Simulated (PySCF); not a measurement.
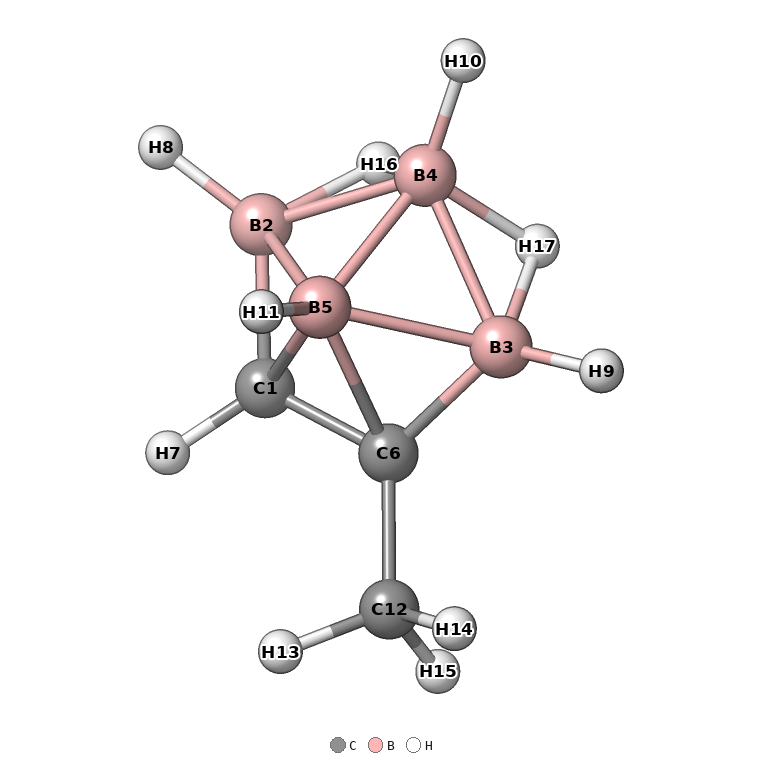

The geometry was computed by an optimisation with PBE0-D3(BJ)/def2-SVP. No frequency run is at hand to confirm it as a minimum. Electric field gradients from the ground-state density, B3LYP/pcJ-1 (PySCF 2.14.0), non-relativistic apart from any core potentials.

Give the largest field-gradient component, the quadrupole coupling constant and the asymmetry for 11B at B2 (Q = 40.59 mb), 11B at B3 (Q = 40.59 mb), 11B at B4 (Q = 40.59 mb), 11B at B5 (Q = 40.59 mb), 2H at H7 (Q = 2.86 mb), 2H at H8 (Q = 2.86 mb).

```tsv
atom	V_zz (a.u.)	e²qQ/h (MHz)	η
B2	−0.195	−1.86	0.92
B3	−0.185	−1.77	0.93
B4	−0.208	−1.99	0.08
B5	−0.136	−1.29	0.73
H7	0.289	0.194	0.02
H8	0.208	0.140	0.06
```

Time and hardware: the B3LYP/pcJ-1 indirect spin-spin coupling run behind this (17 atoms in its input) needed 68 s on one thread of Intel Xeon Platinum 8488C, with a peak memory of 1.2 GiB. The host was shared with other jobs.
